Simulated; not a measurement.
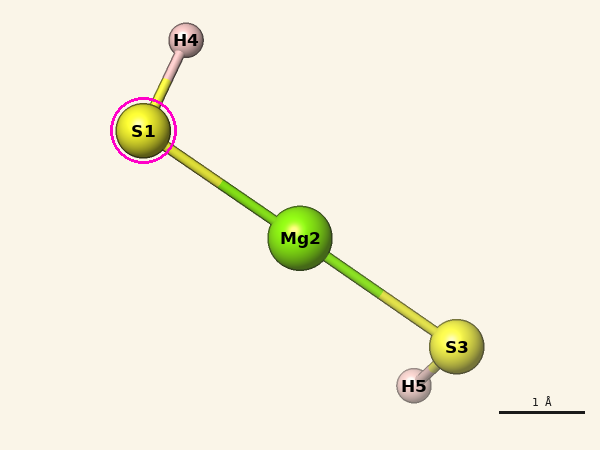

Orthographic view. Atoms fade into the background with distance from the viewer. Computed geometry: PBE0-D4/def2-TZVP optimisation.

Question: Name the neighbours of the circled atom.

Answer: The circled atom is S1; it is bonded to Mg2, H4.

Question: Which atom is farthest from the viewer?

Answer: H5, 1.2 Å behind the mean position.

Question: What is the shortest path along bonds from the circled atom to H5?

Answer: S1–Mg2–S3–H5, 3 bonds; through space the two are 4.82 Å apart.

Timing: the PBE0-D4/def2-TZVP relaxation behind this (5 atoms in its input) took 14 s on 4 threads of Arm Neoverse V1. The host was shared, and the program was a development build.
